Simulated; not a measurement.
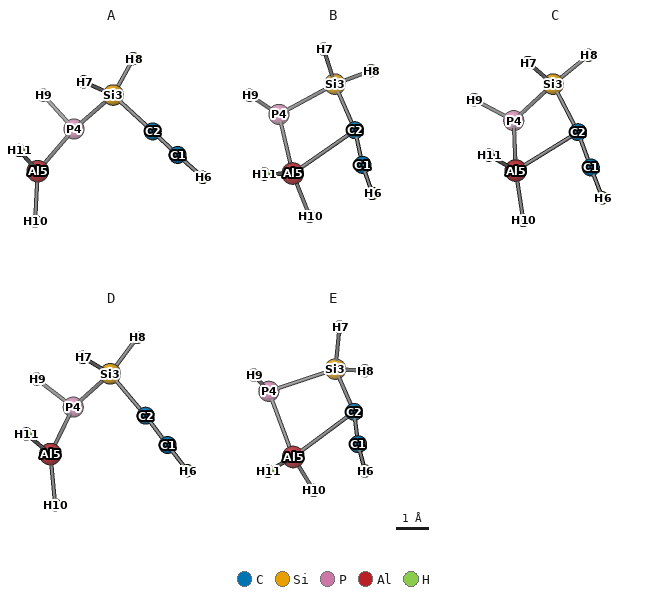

5 geometries from one relaxation of C₂H₆AlPSi (coarse preliminary run), in shuffled order. Style: ball-and-stick. Shown at a tilt.

The start comes from a force field.

Computed with RKS PBE-D4/def2-SVP. Set-up: force threshold 0.03 eV/Å; at most 200 steps.

### Put them in the order of the run, from the start to the converged end.

A, D, C, B, E. They are steps 0, 6, 11, 19, 28, at +0.954 eV, +0.417 eV, +0.114 eV, +0.035 eV relative to the last. The largest move after the best rigid fit is that of H6, 1.97 Å. By element the largest moves are H 1.97 Å, C 1.33 Å, P 1.19 Å, Al 1.06 Å, Si 0.57 Å. Among the contacts that change: C1–Al5 4.574 → 2.465 Å, C2–Al5 3.882 → 2.454 Å, P4–Al5 2.259 → 2.420 Å, Si3–H8 1.404 → 1.501 Å. Among the angles between lasting bonds that change: Si3–P4–Al5 97.4° → 83.1°, C1–C2–Si3 178.1° → 166.2°, P4–Si3–H7 107.5° → 116.8°. Among other motions, groups turn about Si3–P4 by about 90°. Over 28 geometry steps the energy falls by 0.954 eV. The largest force component goes from 7.2 to 0.0048 eV/Å.

Cost: the run behind this (11 atoms in its input) needed 39 s on 4 threads of Arm Neoverse V1. The command was `dft run in.yaml --threads 4 --pin off --events-out ev --progress --plain --max-ram 10444MiB`. The host was shared, so the time is rough. The program was a development build.
